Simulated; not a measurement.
# Electronic density of states of amorphous 93SiO₂-7Al₂O₃ (mol %) by PBEsol, PBE, r²SCAN and HSE06

Amorphous 93SiO₂-7Al₂O₃ (mol %). The cell has 88 atoms. It was melted and quenched with a classical force field, then relaxed with PBE. The same atoms were then run with PBEsol, PBE, r²SCAN and HSE06, each at the Γ point alone. Each curve has its zero at its own highest filled level.

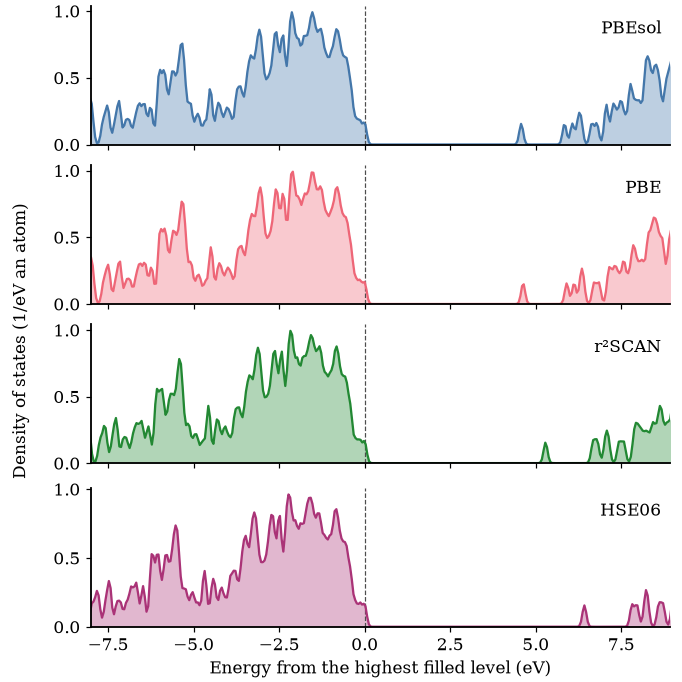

| functional | gap (eV) |
| --- | --- |
| PBEsol | 4.58 |
| PBE | 4.63 |
| r²SCAN | 5.29 |
| HSE06 | 6.42 |

The lone PBEsol peak at 4.6 eV is a single level: the Γ point catches only the bottom of that band here and with the other functionals, and more k-points would fill the empty stretch above it. From PBEsol to HSE06 the gap grows by 1.84 eV, from 4.58 to 6.42 eV.

Values given without a source come from calculations.

Run times and hardware (SCF and DOS, Al2Si13O29, 88 atoms, k-mesh 1×1×1), all on 4 threads of Intel Xeon at 2.60GHz (Ice Lake), shared host:

| level | cutoff | wall time |
| --- | --- | --- |
| PBE | 420 eV | 11 s |
| HSE06 | 420 eV | 2.4 min |
| r2SCAN | 500 eV | 28 s |
| PBEsol | 420 eV | 9.7 s |
